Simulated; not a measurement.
Geometry relaxation of PaSb$_{2}$ (part 1 of 2)

- system: PaSb$_{2}$ (P-3m1, 3 atoms in the cell)
- method: DFT PBEsol, scalar-relativistic, plane waves, PAW, spin-polarised

The structure was built on a prototype by a generator; it need not be a known phase. It belongs to a series of runs on one base structure; here: volume 34.817 Å³/atom. Figures and captions count atoms from 1; the log counts them from 0 in places.

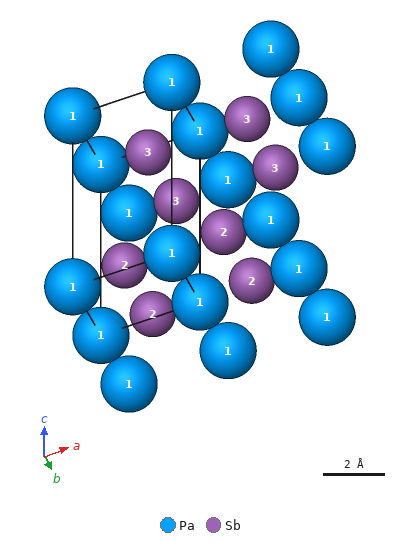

**Figure 1.** The starting structure (spheres-only view of the cell of the calculation, repeated 2 × 2 × 1, seen at an oblique angle; atoms are numbered from 1 in the order of the input).

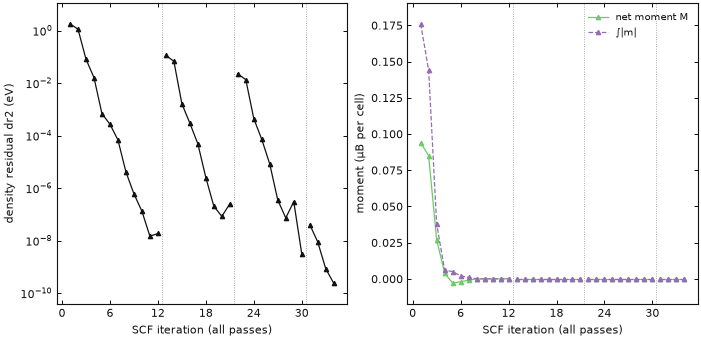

**Figure 2.** Convergence of the self-consistent field: density residual dr2 and magnetic moment against the SCF iteration. The dotted lines part the SCF passes of the relaxation: geometry steps, rejected trials and re-solves on a re-selected basis. The passes take 12, 9, 9 and 4 iterations. The net moment stays at 0.0 μB per cell, and ∫|m| falls to zero.

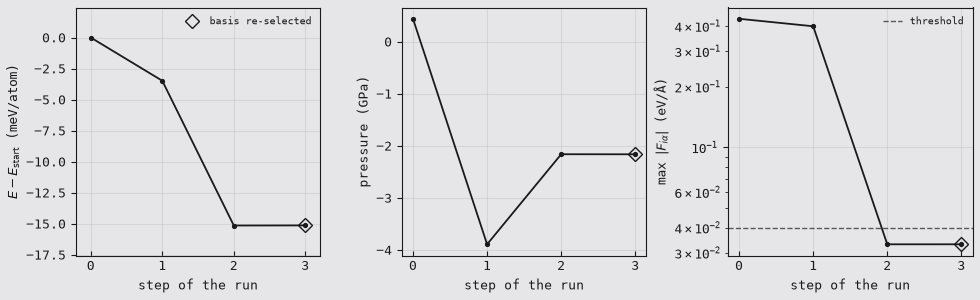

**Figure 3.** Progress of the relaxation, step by step (the first geometry is step 0 here and step 1 in the log).

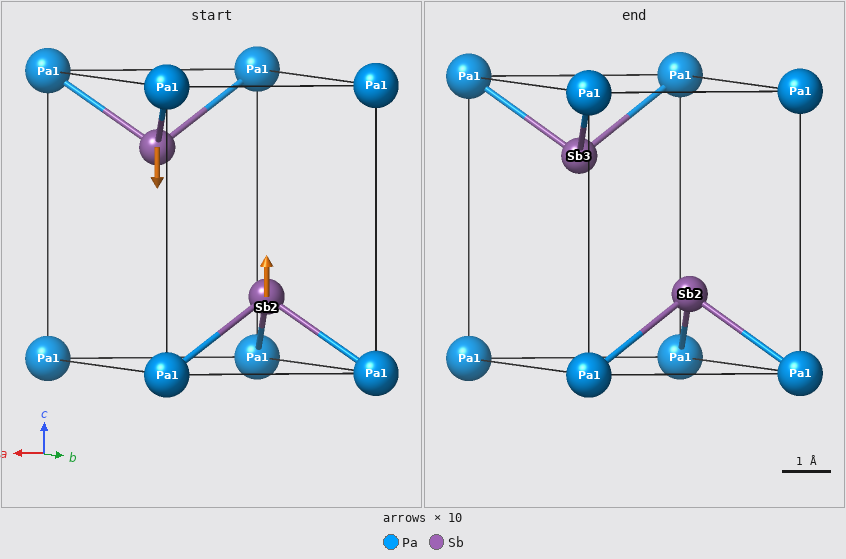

**Figure 4.** Before (left) and after (right) the relaxation, at one scale (ball-and-stick view of the cell of the calculation, seen at an oblique angle). The orange arrows give the displacements (without the part carried along by the change of the cell), magnified 10 times. After 2 geometry steps the energy has fallen by 15.1 meV per atom. Largest force component: 0.44 eV/Å at the start, 0.033 eV/Å at the end. Pressure: 0.44 GPa at the start and −2.16 GPa at the end. The largest moves relative to the cell, 0.089 Å, are those of Sb2 and Sb3. Pa stays in place. The drawn cell changes at constant volume: a = b 4.440 → 4.484 Å (+1.0 %), c 6.117 → 5.998 Å (−1.9 %). Distances before and after: Pa1–Sb2 2.983 → 3.035 Å. The space group stays P-3m1 (No. 164). A last SCF at the same geometry on a re-selected plane-wave basis shifts the energy by +0.0 meV per atom. (Atoms are counted from 1 in the order of the input.)

These pictures come from the run below.

## Input file
```yaml
crystal:
  lattice:
    - [4.4403940706, 0.0, 0.0]
    - [-2.2201970353, 3.8454940679, 0.0]
    - [0.0, 0.0, 6.1169726588]
  atoms:
    - { symbol: Pa, position: [0.0, 0.0, 0.0], spin: 0.05 }
    - { symbol: Sb, position: [0.3333333333, 0.6666666667, 0.2491740462] }
    - { symbol: Sb, position: [0.6666666667, 0.3333333333, 0.7508259538] }
basis:
  ecutwfc: 420
  ecutrho_ratio: 4
kpoints:
  mp_grid: { grid: [6, 6, 4] }
hamiltonian:
  xc: pbesol
scf:
  occupations: { method: gaussian, width: 0.05 }
output:
  forces: true
  stress: true
  eigenvalues: true
  populations: true
magnetization:
  spin_polarized: true
relax:
  f_tol: 0.04
  max_steps: 40
  cell: { stress_tol: 0.4, fix: [volume] }
```

Command:
```bash
dft run input.yaml --threads 4 --pin off --max-ram 4096MiB --backend cpu --events-out ev --progress --plain --runs-dir out
```

## Output
```
Warning: where an SCF of this run starts from atoms to list the orders of its open shells, Pa (site 0, from 0) starts with 1.24 μB on its 5f shell, in the place of the 0.05 μB that the deck gives it: an open f shell starts with all that it can hold by Hund's first rule. To start from spheres of the given moment, type scf.initial_density.shell_occupations: []
Pa: projections on atomic orbitals take those of the free atom [Xe 4f14 5d10] 5f2 6s2 6p6 6d1 7s2, of charge +0.00 (hamiltonian.pseudopotentials.projection_atoms); the dataset's partial waves leave at most 6.5e-5 of an orbital's norm unspanned inside its sphere
band count auto-derived: 31 (N_el = 43.0; filled up to band 22; 26 by the electrons, moments and atoms)
Engine: dft, aarch64-unknown-linux-gnu
Pseudopotentials: kind: paw
Pseudopotential: Pa, paw, valence charge 13, recommended cutoff 420 eV (normal), Pa.paw
Pseudopotential: Sb, paw, valence charge 15, recommended cutoff 420 eV (normal), Sb.paw
Functional definition: PBEsol
  exchange = pbesol_x
  correlation = pbesol_c
Crystal: 3 atoms, lattice volume = 104.450 Å³
Basis set: ecut = 420 eV, 2079 PW (Γ), exchange–correlation on 60×60×90 points (8 copies of the dense FFT grid, shifted against one another)
Bands: 31, of which v1, the nominal top of the filled ones, is band 22 counted from 1 (21 counted from 0)
Symmetry: 12 space group operations
Space group: P-3m1 (ITA 164), of the structure as read, at distance tolerance 4.7e-5 Å
Magnetic group: BNS 164.85 (UNI 1315), of the structure as read, at distance tolerance 4.7e-5 Å
k-points: 24 of 144
Non-local potential: Pa, projectors of the file, l = 0: 3, l = 1: 2, l = 2: 2, l = 3: 3
Non-local potential: Sb, projectors of the file, l = 0: 2, l = 1: 2, l = 2: 2, l = 3: 2
PAW form: soft (Blöchl's): semilocal exchange-correlation on the pseudo side does not see the compensation charge
PAW frozen core: Pa, regenerated for the run's functional, and the local potential with it (the file was generated under x = pbe(κ = 0.804, μ = 0.2195149727645171), c = pbe(β = 0.06672455060314922))
PAW frozen core: Sb, regenerated for the run's functional, and the local potential with it (the file was generated under x = pbe(κ = 0.804, μ = 0.2195149727645171), c = pbe(β = 0.06672455060314922))
PAW one-centre angular grid: Pa, 590 points (default); XC on 64 Gauss nodes
PAW one-centre angular grid: Sb, 590 points (default); XC on 64 Gauss nodes
Initial density: superposition of atomic densities (chi_scale 0.1, normalization cell)
Starting moments: Σ|m| = 0.05 μB on 1 of 3 sites
Initial wavefunctions: pseudopotential atomic-orbital guess
Functional: x = pbesol(κ = 0.804, μ = 0.12345679012345678), c = pbesol(β = 0.046)
SCF iter   1: F=—  HF=-26283.032376 eV  |F-HF|=—  |Δ(HF+E_count)|=         —  Δρ=3.55e-2 (↑3.55e-2 ↓2.52e-2)  dr2=1.81e0  dr2_m=7.18e-1  M=0.094 μB ∫|m|=0.176 μB  β_m=0.30  ethr=3.10e-3  ⟨swp⟩=6.0  Hψ=6977  notcnv=0
Mixer restart at iter 1: flushing history
preconditioner: auto → Kerker (q_TF=auto, 2.353 Å⁻¹)  [metal: Δε(μ)=0.050 eV  Ē_g=4.882 eV  σ=0.050 eV  W_gap=0.49  n_scr=22 (ndim 8)  ℏωp=14.1 eV  f_vac=0.002  D(μ)=2.61/eV (n_scr^D=22)]
spin=Collinear: Kerker preconditioning applied to the charge; magnetization (m = ρ↑ − ρ↓) channel mixes plain (no charge-response kernel on spin).
SCF iter   2: F=—  HF=-26282.794647 eV  |F-HF|=—  |Δ(HF+E_count)|=   2.38e-1  Δρ=2.55e-2 (↑2.55e-2 ↓1.84e-2)  dr2=1.13e0  dr2_m=3.66e-1  M=0.085 μB ∫|m|=0.144 μB  β_m=0.65  ethr=3.10e-3  ⟨swp⟩=2.0  Hψ=2218  notcnv=0  defer=65
SCF iter   3: F=—  HF=-26282.465300 eV  |F-HF|=—  |Δ(HF+E_count)|=   3.29e-1  Δρ=2.21e-3 (↑2.21e-3 ↓2.10e-3)  dr2=8.13e-2  dr2_m=1.08e-4  M=0.027 μB ∫|m|=0.038 μB  β_m=0.82  ethr=2.63e-3  ⟨swp⟩=2.3  Hψ=2351  notcnv=0  defer=84
SCF iter   4: F=—  HF=-26282.456393 eV  |F-HF|=—  |Δ(HF+E_count)|=   8.91e-3  Δρ=1.04e-3 (↑1.04e-3 ↓9.50e-4)  dr2=1.62e-2  dr2_m=1.48e-5  M=0.004 μB ∫|m|=0.006 μB  β_m=0.91  ethr=1.89e-4  ⟨swp⟩=2.1  Hψ=2191  notcnv=0  defer=82
SCF iter   5: F=—  HF=-26282.453311 eV  |F-HF|=—  |Δ(HF+E_count)|=   3.08e-3  Δρ=3.74e-4 (↑3.44e-4 ↓3.74e-4)  dr2=6.80e-4  dr2_m=2.15e-5  M=-0.003 μB ∫|m|=0.005 μB  β_m=0.96  ethr=3.77e-5  ⟨swp⟩=2.0  Hψ=2355  notcnv=0  defer=80
SCF iter   6: F=—  HF=-26282.453718 eV  |F-HF|=—  |Δ(HF+E_count)|=   4.07e-4  Δρ=2.28e-4 (↑1.99e-4 ↓2.28e-4)  dr2=2.71e-4  dr2_m=5.39e-7  M=-0.002 μB ∫|m|=0.002 μB  β_m=0.98  ethr=1.58e-6  ⟨swp⟩=2.8  Hψ=2645  notcnv=0  defer=72
SCF iter   7: F=—  HF=-26282.454078 eV  |F-HF|=—  |Δ(HF+E_count)|=   3.60e-4  Δρ=1.27e-4 (↑9.45e-5 ↓1.27e-4)  dr2=6.79e-5  dr2_m=6.62e-7  M=-0.001 μB ∫|m|=0.001 μB  β_m=0.99  ethr=6.30e-7  ⟨swp⟩=2.0  Hψ=2551  notcnv=0  defer=72
SCF iter   8: F=—  HF=-26282.454132 eV  |F-HF|=—  |Δ(HF+E_count)|=   5.33e-5  Δρ=3.07e-5 (↑3.07e-5 ↓2.03e-5)  dr2=4.09e-6  dr2_m=2.46e-7  M=-0.000 μB ∫|m|=0.000 μB  β_m=0.99  ethr=1.58e-7  ⟨swp⟩=2.0  Hψ=2540  notcnv=0  defer=72
SCF iter   9: F=—  HF=-26282.454133 eV  |F-HF|=—  |Δ(HF+E_count)|=   1.04e-6  Δρ=1.05e-5 (↑1.05e-5 ↓8.86e-6)  dr2=6.04e-7  dr2_m=2.88e-9  M=-0.000 μB ∫|m|=0.000 μB  β_m=1.00  ethr=9.51e-9  ⟨swp⟩=2.5  Hψ=2315  notcnv=0  defer=72
SCF iter  10: F=—  HF=-26282.454133 eV  |F-HF|=—  |Δ(HF+E_count)|=   5.14e-7  Δρ=4.41e-6 (↑4.00e-6 ↓4.41e-6)  dr2=1.31e-7  dr2_m=2.15e-10  M=-0.000 μB ∫|m|=0.000 μB  β_m=1.00  ethr=1.40e-9  ⟨swp⟩=2.5  Hψ=2577  notcnv=0  defer=72
SCF iter  11: F=—  HF=-26282.454133 eV  |F-HF|=—  |Δ(HF+E_count)|=   5.96e-8  Δρ=1.41e-6 (↑1.33e-6 ↓1.41e-6)  dr2=1.47e-8  dr2_m=9.38e-11  M=-0.000 μB ∫|m|=0.000 μB  β_m=1.00  ethr=3.05e-10  ⟨swp⟩=2.0  Hψ=2540  notcnv=0  defer=72
SCF iter  12: F=-26282.454133 eV  HF=-26282.454133 eV  |F-HF|=1.54e-8  |Δ(HF+E_count)|=   5.42e-9  Δρ=1.57e-6 (↑1.57e-6 ↓1.41e-6)  dr2=1.87e-8  dr2_m=7.20e-12  M=0.000 μB ∫|m|=0.000 μB  ethr=3.42e-11  ⟨swp⟩=7.6  Hψ=5215  notcnv=0
WARN: the starting moments were not kept: the SCF closed with an absolute magnetisation of 4.5e-6 μB, where they sum to 0.05 μB in size (1 site). That is at most 0.1 of that sum. Measured as dr2_m measures the in/out step, that magnetisation stands 5.5e-12 eV from none, at or under the dr2_threshold of 1.0e-7 eV: it is no larger than a step whose dr2_m would equal this threshold. The system may hold no moment; this SCF shows only that its start led to no more than that. To try another start: raise the starting moments (crystal.atoms[].spin, magnetization.per_species, magnetization.initial_magnetization, or on a non-collinear deck that types none of these the spinor_matrix: blocks that start its atoms; where the total moment is fixed, keep their sum and leave initial_magnetization as it is; typed ones take the place of any that the run laid by itself, positive ones on a crystal's lanthanoids without a Hubbard term where scf.initial_density.shell_occupations: [] is typed) or, if the notice of its spin-set hold's release reads "site moments contracting" or "site moments show no strong build", lengthen the hold (scf.mixing.spin_hold: { on: { confirm: 4 } }). Each may lead to a state that holds a moment. A second SCF, from the converged charge density, with the starting moments and any scf.initial_density.shell_occupations laid on it anew, would have followed, and was not run: the deck does not ask for one (magnetization.retry_lost_moments is false, the default). To let it run, set magnetization.retry_lost_moments: true and run the deck again, where that key's refused combinations let it; where memory then withholds it, that run's warning says so.
SCF 1 converged in 12 iterations: F = -26282.454133 eV  dr2 = 1.87e-8
  greatest PAW one-centre occupation: 0.996 electrons in one spin orbital (limit 2), on the Sb atom at site 2 (counted from 0), in its partial waves of l = 2
relax step   1: F+E_penalty+E_count = -26282.45413316 eV  Δ(F+E_penalty+E_count) = +0.000e0 eV  max|allowed force component| = 4.353e-1 eV/Å  Δτ_max = 0.0000 Å  P = +0.441 GPa  Ω = 104.450 Å³  fix = [volume]  reactions: volume +0.441 GPa  (12 SCF iters, dr2 threshold 1.00e-7 eV, accepted)
Basis set: ecut = 420 eV, 2055 PW (Γ), exchange–correlation on 60×60×90 points (8 copies of the dense FFT grid, shifted against one another)
Initial density: handed on by an earlier stage of this run
Starting moments: Σ|m| = 0.05 μB on 1 of 3 sites; this step starts from the density that it was given
Initial wavefunctions: those handed on with the density
iter 1 solved again at ethr=2.59e-4 eV; its pass at ethr=3.10e-3 eV (dr2=1.11e-1 eV) is discarded
```

The PBEsol fixed-volume relaxation behind this (3 atoms in its input) took 11 s of wall time on 4 threads of Arm Neoverse V2, with a peak memory of 0.52 GiB. The host was shared, so the time is rough. The program was a development build.
